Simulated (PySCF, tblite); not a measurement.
# C5H11B: geometry, infrared bands and NMR shifts

Aim: predict the infrared bands and NMR shifts of C5H11B (`BC1CCCC1`).

Programs: tblite 0.8.0 and PySCF 2.14.0, with density-fitted response routines of our own. Each step states its level of theory. These are calculated values for one molecule in the gas phase, unless marked as measured. Atoms count from 0, in the outputs and in this text.

**1. Starting geometry**

17 atoms, charge 0, multiplicity 1; geometry from: force field or distance geometry start.

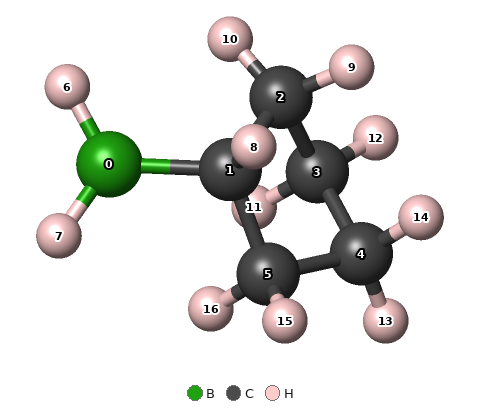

The starting geometry (boron green, carbon dark grey, hydrogen pink), atoms numbered.

**2. Geometry optimisation with GFN2-xTB**

The job: settings as JSON, then the geometry in Å.

```
{"job": {"kind": "relax", "xc": "GFN2-xTB", "basis": "xTB"}, "charge": 0, "multiplicity": 1}
B      2.117000     0.016000    -0.361400
C      0.779600    -0.062200     0.513900
C     -0.073700    -1.244400     0.099500
C     -1.168700    -0.540100    -0.729400
C     -1.453500     0.623200     0.219700
C     -0.044200     1.175800     0.340000
H      2.734400    -0.943200    -0.610900
H      2.667200     1.066400    -0.516000
H      1.033900    -0.200400     1.587500
H     -0.594000    -1.643300     1.001200
H      0.469900    -1.993800    -0.479100
H     -0.771400    -0.089800    -1.643800
H     -2.053700    -1.178200    -0.873400
H     -2.153000     1.347700    -0.215500
H     -1.779400     0.182000     1.168200
H      0.061200     1.918400     1.152000
H      0.221400     1.577900    -0.662300
```

On the command line:

```
> OMP_NUM_THREADS=1 python probes_run.py task.json out
```

This one command runs all jobs of the session in turn.

Output:

```text
step      E/eV     max force
  0    -476.83595    2.498
  1    -476.99609    1.071
  2    -477.07777    0.796
  3    -477.15044    0.764
  4    -477.18609    0.465
  5    -477.20231    0.253
  6    -477.21153    0.233
  7    -477.22023    0.225
  8    -477.22789    0.191
  9    -477.23675    0.217
 10    -477.24720    0.280
 11    -477.25903    0.283
 12    -477.26986    0.211
 13    -477.27749    0.218
 14    -477.28322    0.195
 15    -477.28949    0.226
 16    -477.29530    0.211
 17    -477.29905    0.153
 18    -477.30128    0.141
 19    -477.30314    0.115
 20    -477.30515    0.118
 21    -477.30676    0.081
 22    -477.30756    0.052
 23    -477.30797    0.045
 24    -477.30836    0.051
 25    -477.30871    0.047
 26    -477.30894    0.028
 27    -477.30908    0.031
 28    -477.30922    0.029
 29    -477.30937    0.031
 30    -477.30950    0.026
 31    -477.30961    0.024
 32    -477.30972    0.025
 33    -477.30986    0.031
 34    -477.31004    0.038
 35    -477.31021    0.033
 36    -477.31035    0.025
 37    -477.31046    0.021
 38    -477.31054    0.021
 39    -477.31061    0.017
 40    -477.31065    0.018
 41    -477.31070    0.018
 42    -477.31075    0.017
 43    -477.31080    0.017
 44    -477.31086    0.019
 45    -477.31093    0.023
 46    -477.31101    0.025
 47    -477.31109    0.025
 48    -477.31119    0.023
 49    -477.31133    0.033
 50    -477.31154    0.047
 51    -477.31182    0.047
 52    -477.31210    0.045
 53    -477.31236    0.054
 54    -477.31264    0.055
 55    -477.31312    0.063
 56    -477.31395    0.091
 57    -477.31497    0.095
 58    -477.31583    0.077
 59    -477.31590    0.149
 60    -477.31686    0.075
 61    -477.31717    0.060
 62    -477.31778    0.044
 63    -477.31837    0.065
 64    -477.31885    0.044
 65    -477.31911    0.029
 66    -477.31923    0.023
 67    -477.31935    0.025
 68    -477.31951    0.027
 69    -477.31968    0.031
 70    -477.31985    0.039
 71    -477.32003    0.036
 72    -477.32023    0.053
 73    -477.32046    0.066
 74    -477.32076    0.041
 75    -477.32105    0.035
 76    -477.32125    0.030
 77    -477.32156    0.048
 78    -477.32190    0.049
 79    -477.32206    0.049
 80    -477.32236    0.030
 81    -477.32260    0.028
 82    -477.32281    0.033
 83    -477.32295    0.025
 84    -477.32307    0.020
 85    -477.32317    0.026
 86    -477.32326    0.022
 87    -477.32337    0.025
 88    -477.32350    0.022
 89    -477.32362    0.030
 90    -477.32375    0.032
 91    -477.32385    0.045
 92    -477.32400    0.037
 93    -477.32418    0.031
 94    -477.32455    0.047
 95    -477.32482    0.040
 96    -477.32462    0.159
 97    -477.32535    0.036
 98    -477.32569    0.040
 99    -477.31797    0.391
100    -477.32620    0.039
101    -477.32658    0.040
102    -477.32155    0.371
103    -477.32731    0.038
104    -477.32788    0.040
105    -477.31929    0.420
106    -477.32847    0.040
107    -477.32888    0.048
108    -477.32830    0.214
109    -477.32952    0.077
110    -477.32970    0.092
111    -477.32988    0.119
112    -477.32998    0.115
113    -477.33030    0.155
114    -477.33039    0.167
115    -477.33078    0.184
116    -477.33113    0.180
117    -477.33153    0.146
118    -477.33191    0.145
119    -477.33246    0.144
120    -477.33316    0.133
121    -477.33386    0.105
122    -477.33435    0.080
123    -477.33474    0.051
124    -477.33500    0.055
125    -477.33540    0.049
126    -477.33566    0.040
127    -477.33604    0.039
128    -477.33627    0.043
129    -477.33647    0.050
130    -477.33667    0.052
131    -477.33682    0.061
132    -477.33694    0.060
133    -477.33703    0.054
134    -477.33712    0.041
135    -477.33717    0.033
136    -477.33722    0.031
137    -477.33724    0.035
138    -477.33725    0.039
139    -477.33727    0.043
140    -477.33728    0.045
141    -477.33730    0.044
142    -477.33731    0.041
143    -477.33733    0.035
144    -477.33736    0.033
145    -477.33739    0.036
146    -477.33743    0.038
147    -477.33747    0.039
148    -477.33752    0.039
149    -477.33758    0.044
150    -477.33768    0.045
151    -477.33782    0.040
152    -477.33798    0.033
153    -477.33813    0.030
154    -477.33829    0.037
155    -477.33845    0.028
156    -477.33664    0.182
157    -477.33866    0.020
158    -477.33876    0.016
159    -477.33888    0.070
160    -477.33905    0.012
161    -477.33912    0.018
162    -477.33920    0.052
163    -477.33930    0.022
164    -477.33936    0.018
165    -477.33946    0.019
166    -477.33952    0.018
167    -477.33962    0.016
168    -477.33966    0.032
169    -477.33972    0.025
170    -477.33977    0.023
171    -477.33983    0.025
172    -477.33988    0.016
173    -477.33993    0.021
174    -477.33997    0.013
175    -477.34000    0.013
176    -477.34004    0.012
177    -477.34007    0.011
178    -477.34010    0.011
179    -477.34012    0.012
180    -477.34014    0.011
181    -477.34015    0.010
182    -477.34016    0.006
```

Relaxation path: (not every step is listed)

```
step  energy from step 0 (eV)  largest force (eV/Å)
   0                   0.0000                2.4978
   1                  -0.1601                1.0706
   2                  -0.2418                0.7959
   3                  -0.3145                0.7636
   4                  -0.3501                0.4648
   5                  -0.3664                0.2533
   6                  -0.3756                0.2327
   7                  -0.3843                0.2254
   8                  -0.3919                0.1908
  24                  -0.4724                0.0514
  40                  -0.4747                0.0177
  56                  -0.4780                0.0914
  72                  -0.4843                0.0527
  88                  -0.4875                0.0216
 104                  -0.4919                0.0397
 120                  -0.4972                0.1331
 136                  -0.5013                0.0314
 152                  -0.5020                0.0334
 168                  -0.5037                0.0320
 177                  -0.5041                0.0114
 178                  -0.5041                0.0109
 179                  -0.5042                0.0117
 180                  -0.5042                0.0108
 181                  -0.5042                0.0102
 182                  -0.5042                0.0062
```

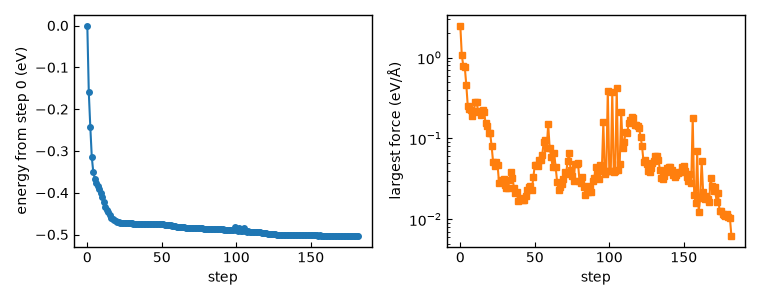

Energy and force, step by step.

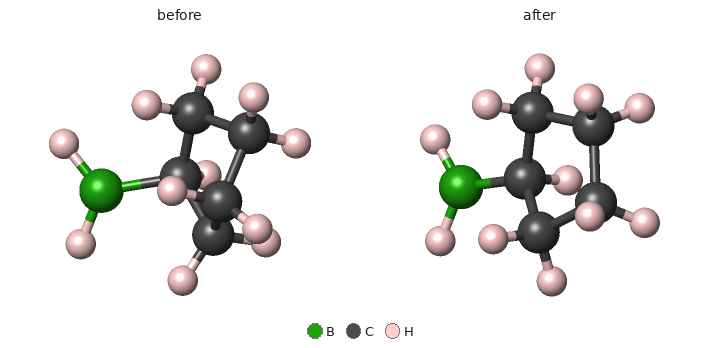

Before and after, at one scale.

Close pairs (by a distance rule), those that changed most:

```
  bond  before (Å)  after (Å)  change (Å)
 C1–C5       1.497      1.535      +0.037
 B0–C1       1.600      1.566      -0.034
 B0–H7       1.196      1.169      -0.027
 C2–H9       1.115      1.089      -0.026
C5–H16       1.112      1.091      -0.021
 C1–C2       1.516      1.535      +0.019
C5–H15       1.105      1.089      -0.016
 C4–C5       1.519      1.532      +0.014
```

The end geometry stands in the next job.

**3. Vibrational analysis with GFN2-xTB**

The job: settings as JSON, then the geometry in Å.

```
{"job": {"kind": "ir", "xc": "GFN2-xTB", "basis": "xTB"}, "charge": 0, "multiplicity": 1}
B      2.359029    -0.041118     0.245985
C      0.798336    -0.087994     0.371928
C      0.029685    -1.106137    -0.482098
C     -1.446871    -0.726203    -0.309982
C     -1.457975     0.755654     0.114713
C      0.007840     1.201562     0.112388
H      2.955010    -1.007836    -0.033261
H      2.936162     0.949617     0.475413
H      0.625186    -0.360204     1.426582
H      0.228792    -2.134224    -0.183267
H      0.325719    -0.994589    -1.526560
H     -2.004398    -0.883276    -1.232951
H     -1.909247    -1.343434     0.461350
H     -2.063238     1.364640    -0.556263
H     -1.876068     0.855837     1.117336
H      0.207498     1.971146     0.856632
H      0.277543     1.598589    -0.867855
```

Output:

```text
mode    cm-1     km/mol
  1      23.5      0.02
  2     141.6      0.63
  3     152.7      0.31
  4     274.6      0.26
  5     351.6      1.94
  6     519.8      3.51
  7     620.4      0.63
  8     763.0     41.21
  9     793.1      5.33
 10     810.2     29.45
 11     848.7      5.43
 12     876.2     92.99
 13     948.5     22.89
 14     961.9      5.16
 15     990.4      3.71
 16    1023.5      0.06
 17    1041.4      4.73
 18    1112.7      4.90
 19    1134.3      0.11
 20    1147.5      5.83
 21    1186.2      0.11
 22    1191.6     47.00
 23    1218.7      2.71
 24    1222.0      0.75
 25    1242.3     35.69
 26    1247.2      0.33
 27    1304.7      0.22
 28    1307.9      0.39
 29    1319.5      0.47
 30    1331.5     13.51
 31    1485.5      0.05
 32    1496.7      0.03
 33    1499.3      0.06
 34    1516.2      0.17
 35    2639.3    106.23
 36    2672.0    136.94
 37    2845.6     33.90
 38    2967.4      0.07
 39    2976.0     10.55
 40    2981.1      0.84
 41    2995.2    153.22
 42    2997.4      5.85
 43    3006.2     87.67
 44    3009.6    106.28
 45    3010.6     28.31
```

The strongest bands and the atoms that carry them (share of the mass-weighted mode):

```
cm⁻¹  km/mol                                   atoms
 763    41.2               B0 22 %, H7 13 %, H6 13 %
 876    93.0      B0 17 %, C5 16 %, C2 14 %, H6 12 %
1192    47.0               H7 24 %, H6 23 %, B0 12 %
2639   106.2                        H6 51 %, H7 45 %
2672   136.9               H7 47 %, H6 42 %, B0 11 %
2995   153.2  H12 33 %, H14 26 %, H10 15 %, H16 13 %
3006    87.7   H11 29 %, H13 23 %, H15 22 %, H9 18 %
3010   106.3             H15 55 %, H9 16 %, H13 12 %
```

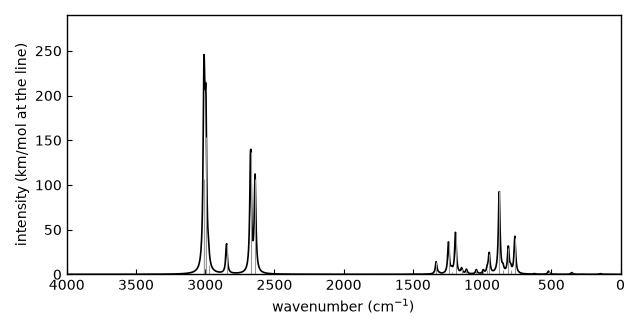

The infrared spectrum from these modes, unscaled. Lines are broadened to a width of 14 cm⁻¹ (Lorentzian).

**4. Shielding tensors: PBE0/pcSseg-1**

Same as in step 3 but for these lines:

```diff
@@ -1,2 +1,2 @@
-{"job": {"kind": "ir", "xc": "GFN2-xTB", "basis": "xTB"}, "charge": 0, "multiplicity": 1}
+{"job": {"kind": "nmr", "xc": "PBE0", "basis": "pcSseg-1"}, "charge": 0, "multiplicity": 1}
 B      2.359029    -0.041118     0.245985
```

Method: GIAO PBE0/pcSseg-1 NMR shielding, non-relativistic, gas phase.

Output:

```text
coarse grid: 13336 points
cycle   1  E = -221.5855849256  dE =  5.150e-01  |g| = 3.816e-01  |ddm| = 3.500e+00
cycle   2  E = -221.5724442504  dE =  1.314e-02  |g| = 4.610e-01  |ddm| = 7.853e-01
cycle   3  E = -221.6274845264  dE = -5.504e-02  |g| = 4.481e-02  |ddm| = 4.582e-01
cycle   4  E = -221.6279314966  dE = -4.470e-04  |g| = 9.575e-03  |ddm| = 5.285e-02
cycle   5  E = -221.6279560836  dE = -2.459e-05  |g| = 2.804e-03  |ddm| = 1.271e-02
cycle   6  E = -221.6279580973  dE = -2.014e-06  |g| = 5.458e-04  |ddm| = 3.158e-03
final grid: 126344 points
cycle   7  E = -221.6638940655  dE = -4.817e-05  |g| = 8.050e-03  |ddm| = 3.431e-02
cycle   8  E = -221.6638849666  dE =  9.099e-06  |g| = 1.020e-02  |ddm| = 1.714e-02
cycle   9  E = -221.6639115385  dE = -2.657e-05  |g| = 6.464e-04  |ddm| = 9.315e-03
cycle  10  E = -221.6639116489  dE = -1.104e-07  |g| = 1.074e-04  |ddm| = 7.678e-04
cycle  11  E = -221.6639116519  dE = -3.053e-09  |g| = 3.596e-05  |ddm| = 1.380e-04
cycle  12  E = -221.6639116522  dE = -2.976e-10  |g| = 8.528e-06  |ddm| = 3.680e-05
converged SCF energy = -221.6639116522

GIAO shielding tensors (ppm)
atom      isotropic    diamagn.    paramagn.     s11        s22        s33       span
  0 B       10.182     190.211    -180.030    -66.671    -30.020    127.237    193.908
  1 C      136.734     250.956    -114.223    114.327    132.707    163.167     48.841
  2 C      153.997     247.084     -93.087    122.659    168.871    170.460     47.801
  3 C      160.176     246.862     -86.686    130.736    172.781    177.010     46.274
  4 C      159.345     246.894     -87.549    130.753    170.865    176.417     45.663
  5 C      153.375     247.129     -93.754    122.733    167.569    169.823     47.090
  6 H       23.645      29.362      -5.717     15.472     26.926     28.536     13.064
  7 H       23.642      29.375      -5.733     15.449     26.932     28.545     13.096
  8 H       30.642      31.917      -1.275     25.265     30.202     36.457     11.192
  9 H       29.529      30.861      -1.332     25.094     26.934     36.560     11.466
 10 H       30.269      31.379      -1.109     25.666     28.210     36.933     11.267
 11 H       29.915      29.663       0.253     24.812     27.977     36.957     12.145
 12 H       29.976      30.082      -0.107     24.550     28.400     36.977     12.427
 13 H       29.889      29.616       0.273     24.874     27.872     36.920     12.046
 14 H       30.015      30.199      -0.184     24.587     28.460     36.998     12.412
 15 H       29.544      30.887      -1.343     25.134     26.859     36.638     11.504
 16 H       30.313      31.391      -1.078     25.869     28.161     36.911     11.042
```

It took 33 s on 1 thread of Arm Neoverse N1, shared host; peak memory 0.73 GiB.

The references, computed at this level on geometries of the same kind, shield at (ppm): 1H TMS 31.72, 13C TMS 186.9, 11B BF3·OEt2 100.1. Their shielding less the atom's gives the shift. The references are single molecules in the gas phase. Atoms listed in one row are averaged.

```
   atoms                        environment  σ (ppm)  δ (ppm)  δ scaled to CDCl3
      C1                 sp3 CH bonded to B    136.7     50.2               47.1
  C2, C5                  sp3 CH2 in a ring    153.7     33.2               30.5
  C3, C4                  sp3 CH2 in a ring    159.8     27.2               24.6
  H6, H7    hydrogen on a boron bonded to C    23.64     8.07                  –
 H9, H15   hydrogen on an sp3 CH2 in a ring    29.54     2.18               2.16
H11, H13   hydrogen on an sp3 CH2 in a ring    29.90     1.81               1.82
H12, H14   hydrogen on an sp3 CH2 in a ring    30.00     1.72               1.73
H10, H16   hydrogen on an sp3 CH2 in a ring    30.29     1.43               1.45
      H8  hydrogen on an sp3 CH bonded to B    30.64     1.08               1.12
      B0             boron bonded to C, 2 H     10.2     89.9                  –
```

The scaled column applies a straight-line fit of computed shieldings to shifts measured in CDCl3 (root-mean-square error 0.16 ppm for H, 1.9 ppm for C).

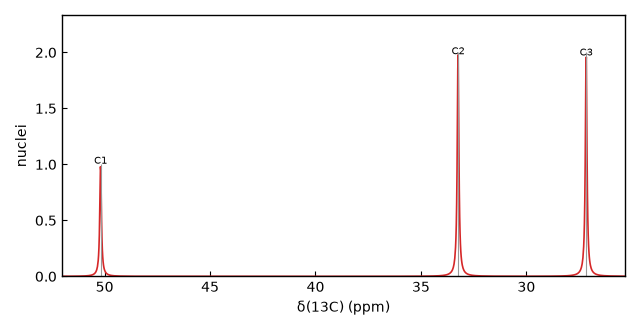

13C lines at the computed shifts, without couplings. Lines are broadened to a width of 0.09 ppm (Lorentzian).

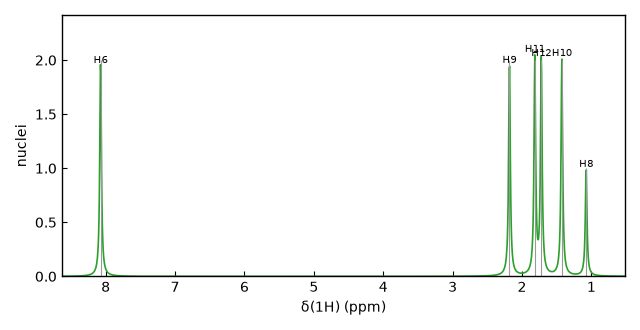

1H lines at the computed shifts, without couplings. Lines are broadened to a width of 0.03 ppm (Lorentzian).

The run also stored atomic charges by several schemes (e):

```
 atoms  Mulliken    IAO  Hirshfeld  ESP fit
    B0      0.27   0.07       0.16     0.23
    C1     -0.50  -0.25      -0.09     0.16
C2, C5     -0.18  -0.25      -0.07    -0.06
C3, C4     -0.21  -0.27      -0.07    -0.06
```

ESP fit charges:

B0 0.23; C1 0.16; C2 -0.01; C3 -0.10; C4 -0.01; C5 -0.11; H6 -0.14; H7 -0.13; H8 0.00; H9 -0.03; H10 0.01; H11 0.03; H12 0.03; H13 0.01; H14 0.02; H15 0.00; H16 0.04

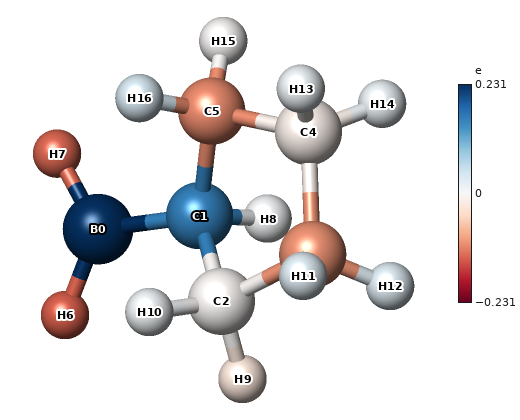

ESP fit charges, as colours on the atoms.

Mayer bond orders: B0–C1 0.98, C1–C2 1.01, C2–C3 1.04, C3–C4 1.02, C4–C5 1.05, C5–C1 1.01.

Ring of atoms C1, C2, C3, C4, C5: NICS(0) -5.5, NICS(1) -4.0, NICS(1)zz -4.3 ppm (means of both faces).

**5. Outcome**

| quantity | value |
| --- | --- |
| strongest single infrared mode (GFN2-xTB) | 2995 cm⁻¹, 153 km/mol |
| zero-point energy (GFN2-xTB) | 93.2 kcal/mol |
| 13C shifts against TMS (PBE0/pcSseg-1, means over atoms taken as alike) | 50.2, 33.2, 27.2 ppm |
| 1H shifts against TMS (PBE0/pcSseg-1, means over atoms taken as alike) | 8.07, 2.18, 1.81, 1.72, 1.43, 1.08 ppm |
| 11B shifts against BF3·OEt2 (PBE0/pcSseg-1) | 89.9 ppm |

**Reading.** Relaxing lowered the energy by 0.504 eV in 182 steps; the close pair that moved most is C1–C5, from 1.497 to 1.535 Å. No mode is imaginary among the 45: a minimum at this level. Unscaled tight-binding wavenumbers are off by several per cent, some by more. Its intensities can rank the bands wrongly. At PBE0/pcSseg-1: The widest tensor belongs to B0: span 194 ppm, with a paramagnetic part of -180 ppm.
